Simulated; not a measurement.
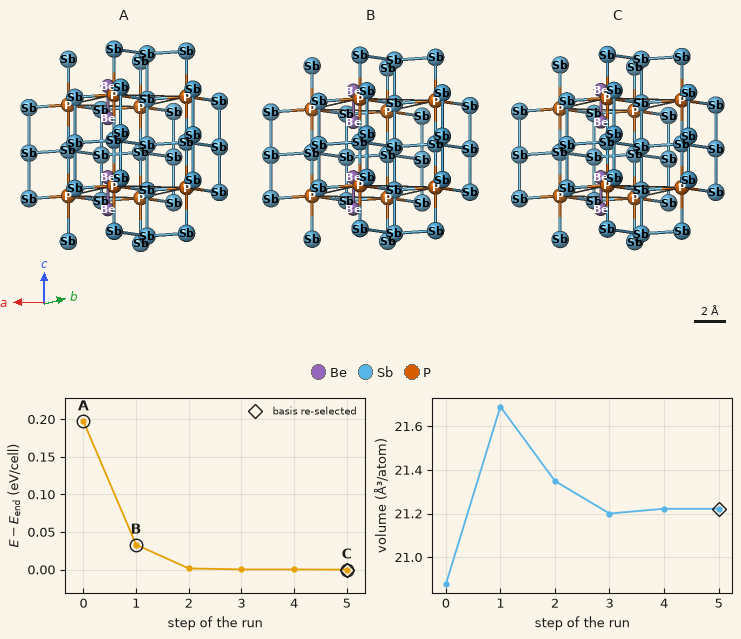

Frames of a relaxation of solid Be2Sb3P (built on the Eu2Si3Au-187 type type), marked on the history of the run. Style: ball-and-stick. Shown: the cell of the calculation, from a free direction.

Level of theory: DFT, r2SCAN+rVV10, plane waves, PAW. (plane-wave cutoff 500 eV; k-point mesh 6 × 6 × 4; occupations fermi dirac; smearing width 0.03 eV; no spin polarisation; cell and atoms relaxed; force threshold 0.01 eV/Å; at most 120 steps)

What happens along the run?

Answer. The largest moves relative to the cell, 0.034 Å, are those of Be atoms. Sb and P stay in place. The volume changes by +1.7 %, with a = b 4.853 → 4.999 Å (+3.0 %), c 6.141 → 5.882 Å (−4.2 %). Near-neighbour distances that change, for instance: P–Sb 3.070 → 2.941 Å, Sb–Sb 3.070 → 2.941 Å, P–Sb 2.802 → 2.886 Å, Sb–Sb 2.802 → 2.886 Å. The space group stays P-6m2 (No. 187). After 4 accepted moves (5 points after the start) the energy has fallen by 0.197 eV per cell of the calculation. The largest force component goes from 0.085 to 0.00099 eV/Å. The pressure goes from 1.90 to 0.00 GPa. The SCF was repeated once at an unchanged geometry on a basis and grid sized afresh for the cell, which shifted the energy by 0.3 meV per cell of the calculation at most. Cost: 85 s on 2 threads of AMD EPYC 7R13 Processor (Zen 3), on a shared host, peak memory 0.86 GiB. Energy changes below include the shifts from bases selected anew. From step 0 to 1: Be atoms move most (0.03 Å), volume +3.9 %, energy −0.164 eV per cell of the calculation. From step 1 to 5: volume −2.2 %, energy −33.2 meV per cell of the calculation.

| step | E − E(0), meV/atom | largest force component, eV/Å | pressure, GPa | volume, Å³/atom | note |
| --- | --- | --- | --- | --- | --- |
| 0 | 0.00 | 0.0853 | 1.90 | 20.875 |  |
| 1 | -27.32 | 0.1016 | -1.25 | 21.690 |  |
| 2 | -32.57 | 0.0108 | -0.38 | 21.349 |  |
| 3 | -32.80 | 0.0038 | 0.07 | 21.200 |  |
| 4 | -32.80 | 0.0010 | 0.00 | 21.222 |  |
| 5 | -32.84 | 0.0010 | 0.00 | 21.222 | same geometry, new basis |
